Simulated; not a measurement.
**Run report: SnH$_{4}$Cl, molecular dynamics (part 1 of 4)**

The run: molecular dynamics of SnH$_{4}$Cl, multiplicity 2. Method and program: UHF/def2-SVP.

It belongs to a series of runs on one base structure; here: dynamics from the highest image of the converged band.

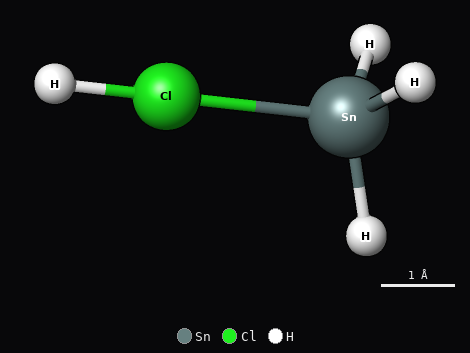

*The starting structure (ball-and-stick view, seen at a tilt). Sticks mark near contacts.*

Bond lengths as drawn: Cl–H 1.60 Å, Cl–Sn 2.62 Å and H–Sn 1.71 Å.

### Input
```yaml
crystal:
  periodic: [false, false, false]
  atoms:
    - { symbol: Sn, position_ang: [0.003822, 0.0, -0.00979] }
    - { symbol: Cl, position_ang: [-0.006627, 0.0, 2.606339] }
    - { symbol: H, position_ang: [1.634519, 0.0, -0.51097] }
    - { symbol: H, position_ang: [-0.807985, 1.410599, -0.521021] }
    - { symbol: H, position_ang: [-0.807985, -1.410598, -0.521021] }
    - { symbol: H, position_ang: [-0.013945, 0.0, 4.208262] }
magnetization:
  spin_polarized: true
  initial_magnetization: 1
basis:
  gaussian: { orbitals: def2-SVP }
hamiltonian:
  xc: hf
md:
  timestep: 0.5
  n_steps: 200
  ensemble: nve
  temperature: 100.0
  initial_velocities: maxwell_boltzmann
  seed: 8949
```

Hardware: 1 thread of Arm Neoverse V2, 24 GiB of memory available, shared host.

Launch command:
```bash
dft run input.yaml --threads 1 --pin off --max-ram 2048MiB --backend cpu --events-out ev --progress --plain --runs-dir out
```

### The program's output
```
Engine: dft, aarch64-unknown-linux-gnu
Functional definition: HF
  exchange = exact_x
  correlation = 0
765 factors; integrals over basis functions are off by at most 3.8e-4 eV
mean field evaluation 1: about -18364.4958 eV, gradient 8.3e0 eV
mean field evaluation 2: about -18364.5740 eV, gradient 8.3e0 eV
mean field evaluation 4: about -18365.5360 eV, gradient 1.9e0 eV
mean field evaluation 8: about -18365.6418 eV, gradient 1.6e-1 eV
mean field -18365.64311772 eV, -674.9249358961 hartree, gradient 1.7e-5 eV, S^2 0.822081; 0 other end points of the search recorded, 0 dependent functions left out
the calculation of the forces begins
reference -18365.64311772 eV, -674.9249358961 hartree; 22, 21 occupied and 42, 43 virtual orbitals, 765 factors
md step     0: t =     0.00 fs  T =   100.0 K  F+E_penalty+E_count = -18365.64311772 eV  E_kin = 0.051704 eV  conserved = -18365.59141372 eV  (47 SCF iters)
these checks for a lower state are left out or cut short: starts, cluster_reference, orbital_swaps, neighbouring_geometries, increment
765 factors; integrals over basis functions are off by at most 3.9e-4 eV
mean field evaluation 16: about -18365.5550 eV, gradient 4.1e-1 eV
mean field -18365.64288421 eV, -674.9249273149 hartree, gradient 1.9e-5 eV, S^2 0.822026; 0 other end points of the search recorded, 0 dependent functions left out
the calculation of the forces begins
reference -18365.64288421 eV, -674.9249273149 hartree; 22, 21 occupied and 42, 43 virtual orbitals, 765 factors
md step     1: t =     0.50 fs  T =    99.6 K  F+E_penalty+E_count = -18365.64288421 eV  E_kin = 0.051472 eV  conserved = -18365.59141263 eV  (32 SCF iters)
[... from here on the SCF iterations and repeated set-up lines of each step are left out, up to the last step ...]
md step     2: t =     1.00 fs  T =    98.3 K  F+E_penalty+E_count = -18365.64223171 eV  E_kin = 0.050823 eV  conserved = -18365.59140850 eV  (33 SCF iters)
md step     3: t =     1.50 fs  T =    96.4 K  F+E_penalty+E_count = -18365.64122805 eV  E_kin = 0.049826 eV  conserved = -18365.59140161 eV  (34 SCF iters)
md step     4: t =     2.00 fs  T =    94.0 K  F+E_penalty+E_count = -18365.63998471 eV  E_kin = 0.048592 eV  conserved = -18365.59139251 eV  (34 SCF iters)
md step     5: t =     2.50 fs  T =    91.4 K  F+E_penalty+E_count = -18365.63864820 eV  E_kin = 0.047266 eV  conserved = -18365.59138183 eV  (35 SCF iters)
md step     6: t =     3.00 fs  T =    89.0 K  F+E_penalty+E_count = -18365.63738990 eV  E_kin = 0.046020 eV  conserved = -18365.59137028 eV  (33 SCF iters)
md step     7: t =     3.50 fs  T =    87.1 K  F+E_penalty+E_count = -18365.63639631 eV  E_kin = 0.045038 eV  conserved = -18365.59135806 eV  (33 SCF iters)
md step     8: t =     4.00 fs  T =    86.1 K  F+E_penalty+E_count = -18365.63586345 eV  E_kin = 0.044518 eV  conserved = -18365.59134528 eV  (34 SCF iters)
md step     9: t =     4.50 fs  T =    86.4 K  F+E_penalty+E_count = -18365.63599610 eV  E_kin = 0.044665 eV  conserved = -18365.59133152 eV  (37 SCF iters)
md step    10: t =     5.00 fs  T =    88.4 K  F+E_penalty+E_count = -18365.63701543 eV  E_kin = 0.045700 eV  conserved = -18365.59131580 eV  (34 SCF iters)
md step    11: t =     5.50 fs  T =    92.6 K  F+E_penalty+E_count = -18365.63917553 eV  E_kin = 0.047879 eV  conserved = -18365.59129640 eV  (34 SCF iters)
md step    12: t =     6.00 fs  T =    99.6 K  F+E_penalty+E_count = -18365.64279022 eV  E_kin = 0.051519 eV  conserved = -18365.59127133 eV  (34 SCF iters)
md step    13: t =     6.50 fs  T =   110.3 K  F+E_penalty+E_count = -18365.64826714 eV  E_kin = 0.057029 eV  conserved = -18365.59123845 eV  (34 SCF iters)
md step    14: t =     7.00 fs  T =   125.6 K  F+E_penalty+E_count = -18365.65614449 eV  E_kin = 0.064948 eV  conserved = -18365.59119615 eV  (43 SCF iters)
md step    15: t =     7.50 fs  T =   146.9 K  F+E_penalty+E_count = -18365.66711717 eV  E_kin = 0.075972 eV  conserved = -18365.59114565 eV  (44 SCF iters)
md step    16: t =     8.00 fs  T =   175.9 K  F+E_penalty+E_count = -18365.68202593 eV  E_kin = 0.090931 eV  conserved = -18365.59109452 eV  (42 SCF iters)
md step    17: t =     8.50 fs  T =   214.1 K  F+E_penalty+E_count = -18365.70176212 eV  E_kin = 0.110702 eV  conserved = -18365.59106054 eV  (41 SCF iters)
md step    18: t =     9.00 fs  T =   262.9 K  F+E_penalty+E_count = -18365.72701874 eV  E_kin = 0.135940 eV  conserved = -18365.59107865 eV  (29 SCF iters)
md step    19: t =     9.50 fs  T =   322.2 K  F+E_penalty+E_count = -18365.75780947 eV  E_kin = 0.166608 eV  conserved = -18365.59120127 eV  (28 SCF iters)
md step    20: t =    10.00 fs  T =   389.2 K  F+E_penalty+E_count = -18365.79274251 eV  E_kin = 0.201256 eV  conserved = -18365.59148665 eV  (27 SCF iters)
md step    21: t =    10.50 fs  T =   456.9 K  F+E_penalty+E_count = -18365.82821651 eV  E_kin = 0.236247 eV  conserved = -18365.59196979 eV  (28 SCF iters)
md step    22: t =    11.00 fs  T =   513.3 K  F+E_penalty+E_count = -18365.85798936 eV  E_kin = 0.265376 eV  conserved = -18365.59261385 eV  (28 SCF iters)
md step    23: t =    11.50 fs  T =   542.7 K  F+E_penalty+E_count = -18365.87383335 eV  E_kin = 0.280572 eV  conserved = -18365.59326109 eV  (28 SCF iters)
md step    24: t =    12.00 fs  T =   530.7 K  F+E_penalty+E_count = -18365.86799258 eV  E_kin = 0.274376 eV  conserved = -18365.59361668 eV  (28 SCF iters)
md step    25: t =    12.50 fs  T =   472.4 K  F+E_penalty+E_count = -18365.83758094 eV  E_kin = 0.244248 eV  conserved = -18365.59333280 eV  (28 SCF iters)
md step    26: t =    13.00 fs  T =   381.4 K  F+E_penalty+E_count = -18365.78948023 eV  E_kin = 0.197224 eV  conserved = -18365.59225627 eV  (28 SCF iters)
md step    27: t =    13.50 fs  T =   292.6 K  F+E_penalty+E_count = -18365.74200328 eV  E_kin = 0.151263 eV  conserved = -18365.59074050 eV  (28 SCF iters)
md step    28: t =    14.00 fs  T =   250.3 K  F+E_penalty+E_count = -18365.71906411 eV  E_kin = 0.129419 eV  conserved = -18365.58964506 eV  (33 SCF iters)
md step    29: t =    14.50 fs  T =   285.6 K  F+E_penalty+E_count = -18365.73741004 eV  E_kin = 0.147673 eV  conserved = -18365.58973677 eV  (29 SCF iters)
md step    30: t =    15.00 fs  T =   395.8 K  F+E_penalty+E_count = -18365.79561780 eV  E_kin = 0.204643 eV  conserved = -18365.59097520 eV  (27 SCF iters)
md step    31: t =    15.50 fs  T =   545.7 K  F+E_penalty+E_count = -18365.87469174 eV  E_kin = 0.282140 eV  conserved = -18365.59255184 eV  (28 SCF iters)
md step    32: t =    16.00 fs  T =   688.7 K  F+E_penalty+E_count = -18365.94973192 eV  E_kin = 0.356100 eV  conserved = -18365.59363176 eV  (27 SCF iters)
md step    33: t =    16.50 fs  T =   790.1 K  F+E_penalty+E_count = -18366.00243833 eV  E_kin = 0.408531 eV  conserved = -18365.59390754 eV  (28 SCF iters)
md step    34: t =    17.00 fs  T =   837.0 K  F+E_penalty+E_count = -18366.02632437 eV  E_kin = 0.432768 eV  conserved = -18365.59355600 eV  (28 SCF iters)
md step    35: t =    17.50 fs  T =   835.1 K  F+E_penalty+E_count = -18366.02470563 eV  E_kin = 0.431787 eV  conserved = -18365.59291889 eV  (28 SCF iters)
md step    36: t =    18.00 fs  T =   799.9 K  F+E_penalty+E_count = -18366.00584365 eV  E_kin = 0.413572 eV  conserved = -18365.59227140 eV  (28 SCF iters)
md step    37: t =    18.50 fs  T =   748.5 K  F+E_penalty+E_count = -18365.97877129 eV  E_kin = 0.387018 eV  conserved = -18365.59175317 eV  (28 SCF iters)
md step    38: t =    19.00 fs  T =   695.5 K  F+E_penalty+E_count = -18365.95101892 eV  E_kin = 0.359625 eV  conserved = -18365.59139402 eV  (28 SCF iters)
md step    39: t =    19.50 fs  T =   651.4 K  F+E_penalty+E_count = -18365.92798628 eV  E_kin = 0.336823 eV  conserved = -18365.59116352 eV  (30 SCF iters)
md step    40: t =    20.00 fs  T =   623.2 K  F+E_penalty+E_count = -18365.91325729 eV  E_kin = 0.322243 eV  conserved = -18365.59101412 eV  (28 SCF iters)
md step    41: t =    20.50 fs  T =   615.7 K  F+E_penalty+E_count = -18365.90922364 eV  E_kin = 0.318317 eV  conserved = -18365.59090686 eV  (31 SCF iters)
md step    42: t =    21.00 fs  T =   632.0 K  F+E_penalty+E_count = -18365.91761384 eV  E_kin = 0.326788 eV  conserved = -18365.59082578 eV  (30 SCF iters)
md step    43: t =    21.50 fs  T =   674.9 K  F+E_penalty+E_count = -18365.93971006 eV  E_kin = 0.348926 eV  conserved = -18365.59078430 eV  (30 SCF iters)
md step    44: t =    22.00 fs  T =   745.2 K  F+E_penalty+E_count = -18365.97614624 eV  E_kin = 0.385318 eV  conserved = -18365.59082872 eV  (29 SCF iters)
md step    45: t =    22.50 fs  T =   841.7 K  F+E_penalty+E_count = -18366.02624217 eV  E_kin = 0.435208 eV  conserved = -18365.59103436 eV  (29 SCF iters)
md step    46: t =    23.00 fs  T =   958.3 K  F+E_penalty+E_count = -18366.08694285 eV  E_kin = 0.495458 eV  conserved = -18365.59148507 eV  (29 SCF iters)
md step    47: t =    23.50 fs  T =  1082.0 K  F+E_penalty+E_count = -18366.15166996 eV  E_kin = 0.559437 eV  conserved = -18365.59223336 eV  (27 SCF iters)
md step    48: t =    24.00 fs  T =  1192.3 K  F+E_penalty+E_count = -18366.20971533 eV  E_kin = 0.616480 eV  conserved = -18365.59323583 eV  (27 SCF iters)
md step    49: t =    24.50 fs  T =  1262.7 K  F+E_penalty+E_count = -18366.24716160 eV  E_kin = 0.652889 eV  conserved = -18365.59427267 eV  (27 SCF iters)
md step    50: t =    25.00 fs  T =  1268.0 K  F+E_penalty+E_count = -18366.25050974 eV  E_kin = 0.655621 eV  conserved = -18365.59488920 eV  (28 SCF iters)
md step    51: t =    25.50 fs  T =  1197.5 K  F+E_penalty+E_count = -18366.21364527 eV  E_kin = 0.619150 eV  conserved = -18365.59449486 eV  (27 SCF iters)
md step    52: t =    26.00 fs  T =  1070.4 K  F+E_penalty+E_count = -18366.14622991 eV  E_kin = 0.553438 eV  conserved = -18365.59279181 eV  (32 SCF iters)
md step    53: t =    26.50 fs  T =   941.0 K  F+E_penalty+E_count = -18366.07694881 eV  E_kin = 0.486551 eV  conserved = -18365.59039789 eV  (27 SCF iters)
md step    54: t =    27.00 fs  T =   878.7 K  F+E_penalty+E_count = -18366.04320092 eV  E_kin = 0.454348 eV  conserved = -18365.58885293 eV  (28 SCF iters)
md step    55: t =    27.50 fs  T =   926.5 K  F+E_penalty+E_count = -18366.06838618 eV  E_kin = 0.479013 eV  conserved = -18365.58937313 eV  (28 SCF iters)
md step    56: t =    28.00 fs  T =  1069.7 K  F+E_penalty+E_count = -18366.14465096 eV  E_kin = 0.553099 eV  conserved = -18365.59155168 eV  (27 SCF iters)
md step    57: t =    28.50 fs  T =  1247.2 K  F+E_penalty+E_count = -18366.23865076 eV  E_kin = 0.644838 eV  conserved = -18365.59381262 eV  (27 SCF iters)
md step    58: t =    29.00 fs  T =  1391.2 K  F+E_penalty+E_count = -18366.31425764 eV  E_kin = 0.719303 eV  conserved = -18365.59495440 eV  (28 SCF iters)
md step    59: t =    29.50 fs  T =  1462.4 K  F+E_penalty+E_count = -18366.35096049 eV  E_kin = 0.756124 eV  conserved = -18365.59483687 eV  (28 SCF iters)
md step    60: t =    30.00 fs  T =  1457.0 K  F+E_penalty+E_count = -18366.34730222 eV  E_kin = 0.753341 eV  conserved = -18365.59396075 eV  (27 SCF iters)
md step    61: t =    30.50 fs  T =  1395.3 K  F+E_penalty+E_count = -18366.31428813 eV  E_kin = 0.721415 eV  conserved = -18365.59287326 eV  (27 SCF iters)
md step    62: t =    31.00 fs  T =  1306.2 K  F+E_penalty+E_count = -18366.26727220 eV  E_kin = 0.675364 eV  conserved = -18365.59190831 eV  (28 SCF iters)
md step    63: t =    31.50 fs  T =  1217.3 K  F+E_penalty+E_count = -18366.22060091 eV  E_kin = 0.629411 eV  conserved = -18365.59118961 eV  (29 SCF iters)
md step    64: t =    32.00 fs  T =  1150.1 K  F+E_penalty+E_count = -18366.18534135 eV  E_kin = 0.594622 eV  conserved = -18365.59071927 eV  (29 SCF iters)
md step    65: t =    32.50 fs  T =  1118.8 K  F+E_penalty+E_count = -18366.16893158 eV  E_kin = 0.578474 eV  conserved = -18365.59045789 eV  (30 SCF iters)
md step    66: t =    33.00 fs  T =  1131.8 K  F+E_penalty+E_count = -18366.17557185 eV  E_kin = 0.585196 eV  conserved = -18365.59037607 eV  (31 SCF iters)
md step    67: t =    33.50 fs  T =  1191.6 K  F+E_penalty+E_count = -18366.20656536 eV  E_kin = 0.616086 eV  conserved = -18365.59047957 eV  (29 SCF iters)
md step    68: t =    34.00 fs  T =  1294.7 K  F+E_penalty+E_count = -18366.26021739 eV  E_kin = 0.669406 eV  conserved = -18365.59081114 eV  (30 SCF iters)
md step    69: t =    34.50 fs  T =  1430.9 K  F+E_penalty+E_count = -18366.33126003 eV  E_kin = 0.739829 eV  conserved = -18365.59143074 eV  (29 SCF iters)
md step    70: t =    35.00 fs  T =  1581.6 K  F+E_penalty+E_count = -18366.41010820 eV  E_kin = 0.817736 eV  conserved = -18365.59237261 eV  (27 SCF iters)
md step    71: t =    35.50 fs  T =  1719.5 K  F+E_penalty+E_count = -18366.48262146 eV  E_kin = 0.889049 eV  conserved = -18365.59357226 eV  (26 SCF iters)
md step    72: t =    36.00 fs  T =  1811.7 K  F+E_penalty+E_count = -18366.53149563 eV  E_kin = 0.936733 eV  conserved = -18365.59476254 eV  (27 SCF iters)
md step    73: t =    36.50 fs  T =  1828.4 K  F+E_penalty+E_count = -18366.54076102 eV  E_kin = 0.945364 eV  conserved = -18365.59539684 eV  (28 SCF iters)
md step    74: t =    37.00 fs  T =  1758.9 K  F+E_penalty+E_count = -18366.50419229 eV  E_kin = 0.909410 eV  conserved = -18365.59478271 eV  (28 SCF iters)
md step    75: t =    37.50 fs  T =  1629.3 K  F+E_penalty+E_count = -18366.43504737 eV  E_kin = 0.842397 eV  conserved = -18365.59264987 eV  (33 SCF iters)
md step    76: t =    38.00 fs  T =  1505.9 K  F+E_penalty+E_count = -18366.36854169 eV  E_kin = 0.778633 eV  conserved = -18365.58990845 eV  (27 SCF iters)
md step    77: t =    38.50 fs  T =  1467.2 K  F+E_penalty+E_count = -18366.34706270 eV  E_kin = 0.758589 eV  conserved = -18365.58847366 eV  (27 SCF iters)
md step    78: t =    39.00 fs  T =  1552.4 K  F+E_penalty+E_count = -18366.39219844 eV  E_kin = 0.802655 eV  conserved = -18365.58954307 eV  (27 SCF iters)
md step    79: t =    39.50 fs  T =  1732.2 K  F+E_penalty+E_count = -18366.48785384 eV  E_kin = 0.895615 eV  conserved = -18365.59223848 eV  (27 SCF iters)
md step    80: t =    40.00 fs  T =  1930.2 K  F+E_penalty+E_count = -18366.59262491 eV  E_kin = 0.998010 eV  conserved = -18365.59461450 eV  (27 SCF iters)
md step    81: t =    40.50 fs  T =  2074.2 K  F+E_penalty+E_count = -18366.66798045 eV  E_kin = 1.072457 eV  conserved = -18365.59552305 eV  (27 SCF iters)
md step    82: t =    41.00 fs  T =  2130.0 K  F+E_penalty+E_count = -18366.69634896 eV  E_kin = 1.101276 eV  conserved = -18365.59507249 eV  (26 SCF iters)
md step    83: t =    41.50 fs  T =  2102.8 K  F+E_penalty+E_count = -18366.68114002 eV  E_kin = 1.087207 eV  conserved = -18365.59393264 eV  (27 SCF iters)
md step    84: t =    42.00 fs  T =  2020.8 K  F+E_penalty+E_count = -18366.63752674 eV  E_kin = 1.044836 eV  conserved = -18365.59269124 eV  (27 SCF iters)
md step    85: t =    42.50 fs  T =  1918.3 K  F+E_penalty+E_count = -18366.58350442 eV  E_kin = 0.991846 eV  conserved = -18365.59165855 eV  (28 SCF iters)
md step    86: t =    43.00 fs  T =  1825.4 K  F+E_penalty+E_count = -18366.53472429 eV  E_kin = 0.943796 eV  conserved = -18365.59092874 eV  (29 SCF iters)
md step    87: t =    43.50 fs  T =  1764.1 K  F+E_penalty+E_count = -18366.50258797 eV  E_kin = 0.912096 eV  conserved = -18365.59049191 eV  (29 SCF iters)
md step    88: t =    44.00 fs  T =  1747.9 K  F+E_penalty+E_count = -18366.49406254 eV  E_kin = 0.903748 eV  conserved = -18365.59031450 eV  (29 SCF iters)
md step    89: t =    44.50 fs  T =  1782.5 K  F+E_penalty+E_count = -18366.51199823 eV  E_kin = 0.921615 eV  conserved = -18365.59038275 eV  (31 SCF iters)
md step    90: t =    45.00 fs  T =  1865.5 K  F+E_penalty+E_count = -18366.55526982 eV  E_kin = 0.964553 eV  conserved = -18365.59071647 eV  (30 SCF iters)
md step    91: t =    45.50 fs  T =  1986.6 K  F+E_penalty+E_count = -18366.61851965 eV  E_kin = 1.027161 eV  conserved = -18365.59135843 eV  (29 SCF iters)
md step    92: t =    46.00 fs  T =  2126.2 K  F+E_penalty+E_count = -18366.69166659 eV  E_kin = 1.099328 eV  conserved = -18365.59233809 eV  (28 SCF iters)
md step    93: t =    46.50 fs  T =  2255.5 K  F+E_penalty+E_count = -18366.75976208 eV  E_kin = 1.166163 eV  conserved = -18365.59359879 eV  (27 SCF iters)
md step    94: t =    47.00 fs  T =  2339.1 K  F+E_penalty+E_count = -18366.80431492 eV  E_kin = 1.209431 eV  conserved = -18365.59488435 eV  (28 SCF iters)
md step    95: t =    47.50 fs  T =  2344.2 K  F+E_penalty+E_count = -18366.80770430 eV  E_kin = 1.212064 eV  conserved = -18365.59564042 eV  (28 SCF iters)
md step    96: t =    48.00 fs  T =  2256.5 K  F+E_penalty+E_count = -18366.76180792 eV  E_kin = 1.166688 eV  conserved = -18365.59511990 eV  (27 SCF iters)
md step    97: t =    48.50 fs  T =  2099.8 K  F+E_penalty+E_count = -18366.67862082 eV  E_kin = 1.085664 eV  conserved = -18365.59295713 eV  (27 SCF iters)
md step    98: t =    49.00 fs  T =  1941.9 K  F+E_penalty+E_count = -18366.59406454 eV  E_kin = 1.004044 eV  conserved = -18365.59002086 eV  (27 SCF iters)
md step    99: t =    49.50 fs  T =  1866.9 K  F+E_penalty+E_count = -18366.55360350 eV  E_kin = 0.965252 eV  conserved = -18365.58835113 eV  (32 SCF iters)
md step   100: t =    50.00 fs  T =  1920.6 K  F+E_penalty+E_count = -18366.58236111 eV  E_kin = 0.993015 eV  conserved = -18365.58934629 eV  (27 SCF iters)
md step   101: t =    50.50 fs  T =  2075.8 K  F+E_penalty+E_count = -18366.66541103 eV  E_kin = 1.073250 eV  conserved = -18365.59216054 eV  (27 SCF iters)
md step   102: t =    51.00 fs  T =  2253.1 K  F+E_penalty+E_count = -18366.75966200 eV  E_kin = 1.164967 eV  conserved = -18365.59469512 eV  (25 SCF iters)
md step   103: t =    51.50 fs  T =  2376.0 K  F+E_penalty+E_count = -18366.82416135 eV  E_kin = 1.228491 eV  conserved = -18365.59567055 eV  (26 SCF iters)
md step   104: t =    52.00 fs  T =  2407.9 K  F+E_penalty+E_count = -18366.84016189 eV  E_kin = 1.244978 eV  conserved = -18365.59518427 eV  (25 SCF iters)
md step   105: t =    52.50 fs  T =  2354.8 K  F+E_penalty+E_count = -18366.81146047 eV  E_kin = 1.217503 eV  conserved = -18365.59395742 eV  (27 SCF iters)
md step   106: t =    53.00 fs  T =  2247.2 K  F+E_penalty+E_count = -18366.75449610 eV  E_kin = 1.161872 eV  conserved = -18365.59262411 eV  (27 SCF iters)
md step   107: t =    53.50 fs  T =  2122.0 K  F+E_penalty+E_count = -18366.68869303 eV  E_kin = 1.097175 eV  conserved = -18365.59151833 eV  (28 SCF iters)
md step   108: t =    54.00 fs  T =  2011.7 K  F+E_penalty+E_count = -18366.63088159 eV  E_kin = 1.040138 eV  conserved = -18365.59074360 eV  (29 SCF iters)
```

Timing: the run behind this (6 atoms in its input) took 3.2 min on one thread of Arm Neoverse V2. The machine was shared, so the time is rough. The program was a development build.
